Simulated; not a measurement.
NaPd₃H₂: single-point calculation

The run: single-point calculation of NaPd₃H₂ (P6/mmm, 6 atoms in the cell). Method and program: DFT PBE, scalar-relativistic, plane waves, PAW, no spin polarisation.

The structure was made by swapping elements on the sites of another compound; it need not be a known phase. It belongs to a series of runs on one base structure; here: LaAl3Pd2 type (P6/mmm, No. 191).

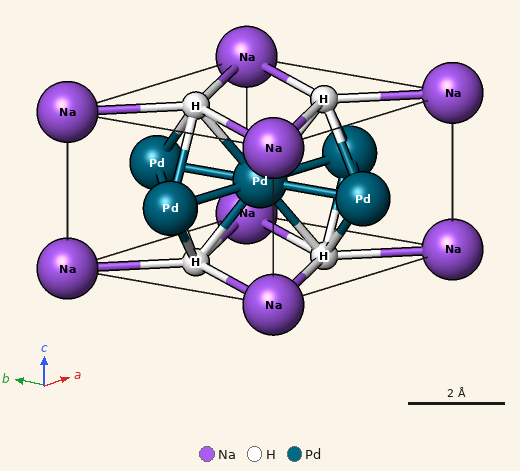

**Figure 1.** The input geometry (ball-and-stick view of the cell of the calculation, seen at an oblique angle). An atom can appear more than once, as a periodic image.

## Input
```yaml
crystal:
  lattice:
    - [4.6922182443, 0.0, 0.0]
    - [-2.3461091221, 4.0635801997, 0.0]
    - [0.0, 0.0, 3.6005670738]
  atoms:
    - { symbol: Na, position: [0.0, 0.0, 0.0] }
    - { symbol: H, position: [0.3333333333, 0.6666666667, 0.0] }
    - { symbol: H, position: [0.6666666667, 0.3333333333, 0.0] }
    - { symbol: Pd, position: [0.5, 0.0, 0.5] }
    - { symbol: Pd, position: [0.5, 0.5, 0.5] }
    - { symbol: Pd, position: [0.0, 0.5, 0.5] }
basis:
  ecutwfc: 420
kpoints:
  mp_grid: { grid: [6, 6, 6] }
hamiltonian:
  xc: pbe
scf:
  occupations: { method: gaussian, width: 0.1 }
  lower_state_search: "off"
output:
  forces: true
  stress: true
  eigenvalues: true
```

Machine: 1 thread of Arm Neoverse V1, 24 GiB of memory available, shared host.

Launched with:
```bash
dft run input.yaml --threads 1 --pin off --max-ram 2560MiB --backend cpu --events-out ev --progress --plain --runs-dir out
```

## Log
```
Engine: dft, aarch64-unknown-linux-gnu
Pseudopotentials: kind: paw
Pseudopotential: Na, paw, valence charge 9, recommended cutoff 420 eV (normal), Na.paw
Pseudopotential: H, paw, valence charge 1, recommended cutoff 420 eV (normal), H.paw
Pseudopotential: Pd, paw, valence charge 18, recommended cutoff 420 eV (normal), Pd.paw
Functional definition: PBE
  parameter kappa = 0.804
  parameter beta = 0.06672455060314922
  exchange = pbe_x(kappa = kappa, mu = beta*pi^2/3)
  correlation = pbe_c(beta = beta)
Crystal: 6 atoms, lattice volume = 68.653 Å³
Basis set: ecut = 420 eV, 1327 PW (Γ), exchange–correlation on 64×64×50 points (8 copies of the dense FFT grid, shifted against one another)
Bands: 39, of which v1, the nominal top of the filled ones, is band 33 counted from 1 (32 counted from 0)
Symmetry: 24 space group operations
Space group: P6/mmm (ITA 191), of the structure as read, at distance tolerance 4.1e-5 Å
k-points: 28 of 216
Non-local potential: Na, projectors of the file, l = 0: 3, l = 1: 2, l = 2: 1
Non-local potential: H, projectors of the file, l = 0: 2, l = 1: 1
Non-local potential: Pd, projectors of the file, l = 0: 2, l = 1: 2, l = 2: 2, l = 3: 1
PAW form: soft (Blöchl's): semilocal exchange-correlation on the pseudo side does not see the compensation charge
PAW one-centre angular grid: Na, 110 points (default); XC on 64 Gauss nodes
PAW one-centre angular grid: H, 110 points (default); XC on 64 Gauss nodes
PAW one-centre angular grid: Pd, 590 points (default); XC on 64 Gauss nodes
Initial density: superposition of atomic densities (neutral atoms: chi_scale 0, normalization atom), corrected by the library's trained network
Initial wavefunctions: pseudopotential atomic-orbital guess
Functional: x = pbe(κ = 0.804, μ = 0.2195149727645171), c = pbe(β = 0.06672455060314922)
SCF iter   1: F=—  HF=-22432.964779 eV  |F-HF|=—  |Δ(HF+E_count)|=         —  Δρ=1.13e-2  dr2=2.47e-2  ethr=1.77e-3  ⟨swp⟩=5.5  Hψ=4089  notcnv=0  defer=3
preconditioner: auto → Kerker (q_TF=auto, 2.704 Å⁻¹)  [metal: Δε(μ)=0.075 eV  Ē_g=11.089 eV  σ=0.100 eV  W_gap=0.36  n_scr=26 (ndim 8)  ℏωp=28.0 eV  f_vac=0.000  D(μ)=2.12/eV (n_scr^D=20)]
SCF iter   2: F=—  HF=-22432.960573 eV  |F-HF|=—  |Δ(HF+E_count)|=   4.21e-3  Δρ=5.68e-3  dr2=7.70e-3  ethr=3.80e-5  ⟨swp⟩=1.1  Hψ=1318  notcnv=0  defer=3
SCF iter   3: F=—  HF=-22432.958619 eV  |F-HF|=—  |Δ(HF+E_count)|=   1.95e-3  Δρ=5.67e-4  dr2=4.14e-4  ethr=1.18e-5  ⟨swp⟩=2.1  Hψ=1388  notcnv=0  defer=3
SCF iter   4: F=—  HF=-22432.958506 eV  |F-HF|=—  |Δ(HF+E_count)|=   1.13e-4  Δρ=2.22e-4  dr2=5.34e-5  ethr=6.37e-7  ⟨swp⟩=2.2  Hψ=1397  notcnv=0  defer=3
SCF iter   5: F=—  HF=-22432.958465 eV  |F-HF|=—  |Δ(HF+E_count)|=   4.12e-5  Δρ=9.22e-5  dr2=1.03e-5  ethr=8.21e-8  ⟨swp⟩=2.0  Hψ=1740  notcnv=0  defer=3
SCF iter   6: F=—  HF=-22432.958461 eV  |F-HF|=—  |Δ(HF+E_count)|=   3.75e-6  Δρ=3.69e-5  dr2=1.43e-6  ethr=1.58e-8  ⟨swp⟩=2.1  Hψ=1704  notcnv=0  defer=3
SCF iter   7: F=—  HF=-22432.958461 eV  |F-HF|=—  |Δ(HF+E_count)|=   5.00e-7  Δρ=1.25e-5  dr2=1.44e-7  ethr=2.21e-9  ⟨swp⟩=2.0  Hψ=1719  notcnv=0  defer=3
SCF iter   8: F=-22432.958461 eV  HF=-22432.958461 eV  |F-HF|=8.37e-11  |Δ(HF+E_count)|=   2.22e-8  Δρ=4.71e-6  dr2=1.04e-8  ethr=1.54e-10  ⟨swp⟩=7.7  Hψ=3871  notcnv=0
SCF 1 converged in 8 iterations: F = -22432.958461 eV  dr2 = 1.04e-8
  greatest PAW one-centre occupation: 1.000 electrons in one spin orbital (limit 2), on the Pd atom at site 5 (counted from 0), in its partial waves of l = 0
SCF converged after 8 iterations
Free energy (F): -22432.958461 eV
Harris-Foulkes:  -22432.958461 eV  (|F-HF|=8.37e-11)
Internal energy: -22432.947656 eV  (E = F + TS)
E sigma→0 (E₀):  -22432.953059 eV
Entropy (-TS):   -0.010804 eV (-1.801 meV/atom)
Fermi energy:    14.176268 eV
--- Per-component energies (eV) ---
  E_band       = -816.269622
  E_kinetic    = 1708.971638
  E_local      = -8249.781077  (includes V_loc(G=0)·N_el)
  E_nonlocal   = 772.235845
  E_hartree    = 3352.144615
  E_xc         = -568.097567
  E_vxc        = -715.199846  (∫ρ·V_xc dr)
  E_paw        = -11519.316739  (= ΣΔE_a)
  E_vpaw       = -1036.784492  (= ΣTr[D̂ρ^β])
  E_aug_tail   = -0.000900  (compensation charges beyond the density's cutoff)
  E_ewald      = -7929.103471
  E_smearing   = -0.010804  (= −TS)
  E_closure    = 0.000000  (closes the sum)
  Σ components = -22432.958461   (vs F -22432.958461, Δ=0.00e0)
--- Forces (eV/Å), atoms counted from 1 ---
  atom   1  Na     0.00000000    -0.00000000     0.00000000
  atom   2  H     -0.00000000    -0.00000000    -0.00000000
  atom   3  H      0.00000000     0.00000000     0.00000000
  atom   4  Pd    -0.00000000     0.00000000     0.00000000
  atom   5  Pd     0.00000000    -0.00000000     0.00000000
  atom   6  Pd     0.00000000     0.00000000     0.00000000
  max |Σ_I F_I| component: 1.08e-19 eV/Å
--- Stress (GPa, compression-positive) ---
       56.313024      -0.000000       0.000000
        0.000000      56.313024       0.000000
        0.000000       0.000000      -9.671734
  P = ⅓ Tr σ = 34.3181 GPa (343.181 kbar)
--- Band table (eV; the first three rows and the last of 28) ---
  k-point 0: bands = ["-69.9902", "-69.7811", "-69.7811", "-36.8512", "-36.7599", "-36.0576", "-36.0576", "-35.4737", "-35.2979", "-35.2948", "-35.2948", "-35.2769", "-35.2769", "-8.7929", "-8.7929", "-8.7718", "5.8449", "7.7858", "8.8104", "8.8104", "9.1369", "9.4194", "10.9836", "10.9836", "11.6155", "12.3117", "12.3117", "13.6404", "13.6404", "13.7616", "14.1384", "14.1384", "16.4535", "17.8830", "17.8830", "19.5412", "19.6190", "22.2357", "22.2357"]
  k-point 1: bands = ["-69.9902", "-69.7810", "-69.7810", "-36.8512", "-36.7595", "-36.0574", "-36.0574", "-35.4763", "-35.2978", "-35.2967", "-35.2967", "-35.2768", "-35.2768", "-8.7929", "-8.7929", "-8.7816", "6.1229", "7.8832", "8.4209", "8.8225", "8.8225", "9.4671", "10.8453", "10.8453", "12.5959", "12.5959", "12.8308", "13.6590", "13.6590", "13.7327", "14.1143", "14.1143", "16.4538", "16.8051", "18.3043", "18.3043", "21.1796", "21.7506", "21.7506"]
  k-point 2: bands = ["-69.9900", "-69.7809", "-69.7809", "-36.8511", "-36.7588", "-36.0570", "-36.0570", "-35.4813", "-35.3007", "-35.3007", "-35.2977", "-35.2766", "-35.2766", "-8.8011", "-8.7928", "-8.7928", "6.7084", "7.6037", "8.2586", "8.8460", "8.8460", "9.5440", "10.5948", "10.5948", "13.2125", "13.2125", "13.6756", "13.7734", "13.7734", "14.0666", "14.0666", "14.2000", "15.0640", "16.4545", "19.2564", "19.2564", "20.5616", "20.5616", "20.8665"]
  k-point 27: bands = ["-69.8862", "-69.8862", "-69.7811", "-36.8502", "-36.1982", "-36.1982", "-35.8298", "-35.5160", "-35.5158", "-35.5158", "-35.3943", "-35.3943", "-35.3026", "-8.8063", "-8.7928", "-8.7928", "8.2097", "8.2097", "9.6996", "9.7762", "9.7762", "10.4248", "11.0129", "11.0129", "11.9058", "11.9058", "12.3013", "12.9424", "12.9424", "13.3030", "13.6465", "14.5056", "14.5056", "14.9677", "14.9677", "16.3764", "19.0194", "22.6856", "22.6856"]
```

## Key numbers

| quantity | value |
| --- | --- |
| outcome | converged |
| space group (tolerance 0.01 Å) | P6/mmm (191) |
| electrons treated | 65 |
| free energy | −22432.9585 eV |
| Fermi energy | 14.176 eV |
| gap on the k-point mesh | none (metallic) |
| pressure | 34.32 GPa |
| largest force (length of the vector) | under 0.001 eV/Å |
| wall time | 4.5 s |
| peak memory | 0.34 GiB |
